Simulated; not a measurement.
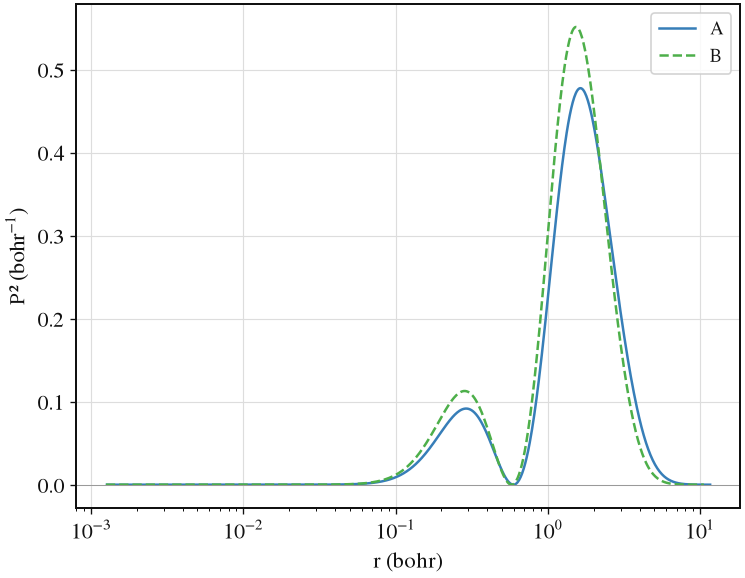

Two nuclei with the same 39 electrons, [Kr] 4d1 5s2 (4d3/2: 1), were computed: Z = 39.5 with 39 electrons; Zr⁺. Computed with the in-house radial solver: Dirac Kohn-Sham, PBE, spin-unpolarised, spherical densities, point nucleus.

The plot shows P² of the 4d3/2 orbital in both runs (large components where relativistic).

Assign A and B.

Answer. A is Z = 39.5 with 39 electrons (⟨r⟩ = 2.25 bohr, eigenvalue −6.92 eV); B is Zr⁺ (⟨r⟩ = 2.01 bohr, eigenvalue −12.2 eV). The larger nuclear charge pulls the orbital in.

Cost: two timed runs behind this took 0.14 s of wall time each, on one thread (processor not recorded).
